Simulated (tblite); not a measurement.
# One shape, several levels: CH2OZn

Aim: a comparison of 3 runs (GFN2-xTB, GFN1-xTB, IPEA1-xTB) of CH2OZn. 

The results are computed with tblite 0.8.0.

2 further runs of the same task are left out: 2 set aside as unsound or not needed.

### 1 The molecule

CH2OZn has 5 atoms, charge 0, and is taken as a singlet. The shape comes from GFN2-xTB, which is rough for such elements, and wasn't checked as a minimum.

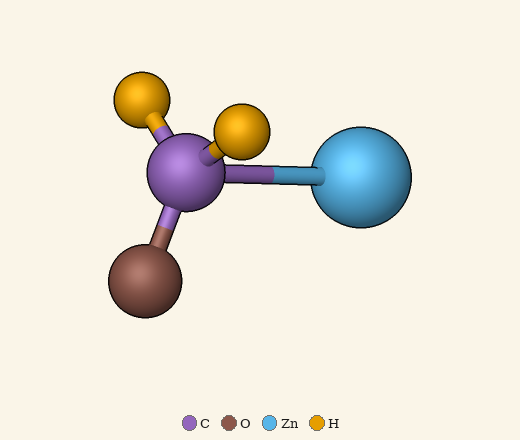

Viewed from a chosen angle; carbon purple, oxygen brown, zinc blue, hydrogen amber.

### 2 A calculation of the kind “dissociation” at GFN2-xTB (run 1)

Input file run.py:

```python
import json
import numpy as np
from tblite.interface import Calculator

symbols = ["C", "O", "Zn", "H", "H"]
numbers = np.array([6, 8, 30, 1, 1])
positions = np.array([  # bohr
    [-0.500532, 0.480255, -0.150876],
    [-2.425123, -0.118372, 0.976988],
    [2.451693, -2.454962, 0.811165],
    [-0.270080, 0.084263, -2.194596],
    [0.744042, 2.008836, 0.557318],
])

def run(atoms, charge, uhf):
    xtb = Calculator("GFN2-xTB", numbers[atoms], positions[atoms], charge=charge, uhf=uhf)
    xtb.set("verbosity", 0)
    return xtb.singlepoint()

res = run(list(range(len(numbers))), 0, 0)
a, b = [0, 1, 2, 3], [4]  # atoms on either side of the bond
channels = [[0, 1, 0, 1], [1, 0, -1, 0]]  # charge and unpaired electrons of a, then of b
print(f"whole molecule: E = {res.get('energy'):.8f} Eh")
print("fragment a:", " ".join(symbols[i] for i in a), "  fragment b:", " ".join(symbols[i] for i in b))
de = []
for qa, na, qb, nb in channels:
    ea, eb = run(a, qa, na).get("energy"), run(b, qb, nb).get("energy")
    de.append(float(ea + eb - res.get("energy")))
    print(f"a({qa:+d}, {na}) + b({qb:+d}, {nb}): E(a) = {ea:.6f}, E(b) = {eb:.6f} Eh, snapping energy {de[-1] * 627.5095:.3f} kcal/mol")
out = {k: np.asarray(res.get(k)).tolist() for k in ("energy", "gradient", "charges", "dipole", "orbital-energies", "orbital-occupations")}
out.update(symbols=symbols, positions=(positions * 0.529177210903).tolist(), snap=de)
json.dump(out, open("results.json", "w"))
```

On the command line:

```console
$ python run.py
```

Output:

```text
whole molecule: E = -7.73147359 Eh
fragment a: C O Zn H   fragment b: H
a(+0, 1) + b(+0, 1): E(a) = -7.165133, E(b) = -0.393483 Eh, snapping energy 108.470 kcal/mol
a(+1, 0) + b(-1, 0): E(a) = -6.683718, E(b) = -0.610747 Eh, snapping energy 274.227 kcal/mol
```

It took 0.33 s on 1 thread of Intel Xeon at 2.50GHz (Skylake/Cascade Lake), shared host.

### 3 A calculation of the kind “dissociation” at GFN1-xTB (run 2)

Input file job.py:

```python
import json
import numpy as np
from tblite.interface import Calculator
from tblite.interface import symbols_to_numbers

geometry = """
C     -0.264870     0.254140    -0.079840
O     -1.283320    -0.062640     0.517000
Zn     1.297380    -1.299110     0.429250
H     -0.142920     0.044590    -1.161330
H      0.393730     1.063030     0.294920
"""
lines = [l.split() for l in geometry.strip().splitlines()]
symbols = [l[0] for l in lines]
numbers = np.array(symbols_to_numbers(symbols))
positions = np.array([l[1:4] for l in lines], float) / 0.529177210903

def run(atoms, charge, uhf):
    calc = Calculator("GFN1-xTB", numbers[atoms], positions[atoms], charge=charge, uhf=uhf)
    calc.set("verbosity", 0)
    calc.add("spin-polarization", 1.0)
    return calc.singlepoint()

wfn = run(list(range(len(numbers))), 0, 0)
a, b = [0, 1, 2, 3], [4]  # atoms on either side of the bond
channels = [[0, 1, 0, 1], [1, 0, -1, 0]]  # charge and unpaired electrons of a, then of b
print(f"whole molecule: E = {wfn.get('energy'):.8f} Eh")
print("fragment a:", " ".join(symbols[i] for i in a), "  fragment b:", " ".join(symbols[i] for i in b))
de = []
for qa, na, qb, nb in channels:
    ea, eb = run(a, qa, na).get("energy"), run(b, qb, nb).get("energy")
    de.append(float(ea + eb - wfn.get("energy")))
    print(f"a({qa:+d}, {na}) + b({qb:+d}, {nb}): E(a) = {ea:.6f}, E(b) = {eb:.6f} Eh, snapping energy {de[-1] * 2625.4996:.3f} kJ/mol")
out = {k: np.asarray(wfn.get(k)).tolist() for k in ("energy", "gradient", "charges", "dipole", "orbital-energies", "orbital-occupations")}
out.update(symbols=symbols, positions=(positions * 0.529177210903).tolist(), snap=de)
json.dump(out, open("results.json", "w"))
```

On the command line:

```console
$ python job.py
```

Output:

```text
whole molecule: E = -8.67491654 Eh
fragment a: C O Zn H   fragment b: H
a(+0, 1) + b(+0, 1): E(a) = -8.079934, E(b) = -0.437242 Eh, snapping energy 414.148 kJ/mol
a(+1, 0) + b(-1, 0): E(a) = -7.575481, E(b) = -0.567809 Eh, snapping energy 1395.783 kJ/mol
```

Wall time 0.35 s (1 thread of Intel Xeon at 2.50GHz (Skylake/Cascade Lake), shared host).

### 4 A calculation of the kind “dissociation” at IPEA1-xTB (run 3)

Input file job.py:

```python
import json
import numpy as np
from tblite.interface import Calculator
from tblite.interface import symbols_to_numbers

geometry = """
C     -0.264870     0.254140    -0.079840
O     -1.283320    -0.062640     0.517000
Zn     1.297380    -1.299110     0.429250
H     -0.142920     0.044590    -1.161330
H      0.393730     1.063030     0.294920
"""
lines = [l.split() for l in geometry.strip().splitlines()]
symbols = [l[0] for l in lines]
numbers = np.array(symbols_to_numbers(symbols))
positions = np.array([l[1:4] for l in lines], float) / 0.5291772

def run(atoms, charge, uhf):
    calc = Calculator("IPEA1-xTB", numbers[atoms], positions[atoms], charge=charge, uhf=uhf)
    calc.set("verbosity", 0)
    return calc.singlepoint()

result = run(list(range(len(numbers))), 0, 0)
a, b = [0, 1, 2, 4], [3]  # atoms on either side of the bond
channels = [[0, 1, 0, 1], [1, 0, -1, 0]]  # charge and unpaired electrons of a, then of b
print(f"whole molecule: E = {result.get('energy'):.8f} Eh")
print("fragment a:", " ".join(symbols[i] for i in a), "  fragment b:", " ".join(symbols[i] for i in b))
de = []
for qa, na, qb, nb in channels:
    ea, eb = run(a, qa, na).get("energy"), run(b, qb, nb).get("energy")
    de.append(float(ea + eb - result.get("energy")))
    print(f"a({qa:+d}, {na}) + b({qb:+d}, {nb}): E(a) = {ea:.6f}, E(b) = {eb:.6f} Eh, snapping energy {de[-1] * 2625.4996:.3f} kJ/mol")
out = {k: np.asarray(result.get(k)).tolist() for k in ("energy", "gradient", "charges", "dipole", "orbital-energies", "orbital-occupations")}
out.update(symbols=symbols, positions=(positions * 0.529177210903).tolist(), snap=de)
json.dump(out, open("results.json", "w"))
```

On the command line:

```console
$ python job.py
```

Output:

```text
whole molecule: E = -8.91430579 Eh
fragment a: C O Zn H   fragment b: H
a(+0, 1) + b(+0, 1): E(a) = -8.272415, E(b) = -0.386674 Eh, snapping energy 670.070 kJ/mol
a(+1, 0) + b(-1, 0): E(a) = -7.800574, E(b) = -0.620929 Eh, snapping energy 1293.854 kJ/mol
```

Wall time 0.33 s (1 thread of Intel Xeon at 2.50GHz (Skylake/Cascade Lake), shared host).

### 5 Overview of the runs

```csv
run,level,spin polarization,fragment atoms,energy (Eh),dipole moment (D),HOMO energy (eV),LUMO energy (eV),wall time
1,GFN2-xTB,–,"((1, 2, 3, 4), (5))",-7.731474,2.98,-9.87,-7.14,0.33 s
2,GFN1-xTB,1,"((1, 2, 3, 4), (5))",-8.674917,3.72,-11.52,-7.90,0.35 s
3,IPEA1-xTB,–,"((1, 2, 3, 5), (4))",-8.914306,2.55,-10.62,-7.34,0.33 s
```

### 6 What came out

```
                       quantity        value
            run 3: total energy  -8.91431 Eh
           run 3: dipole moment       2.55 D
             run 3: HOMO energy    -10.62 eV
             run 3: LUMO energy     -7.34 eV
           run 3: HOMO–LUMO gap      3.28 eV
run 3: largest force on an atom   1.442 eV/Å
```

The dipole moment (its size) runs from 2.55 D (IPEA1-xTB) to 3.72 D (GFN1-xTB). The HOMO–LUMO gap runs from 2.73 eV (GFN2-xTB) to 3.62 eV (GFN1-xTB). Force-field and semi-empirical energies have zeros of their own, so their totals don't compare. All runs together took 1 s, the longest 0.35 s.
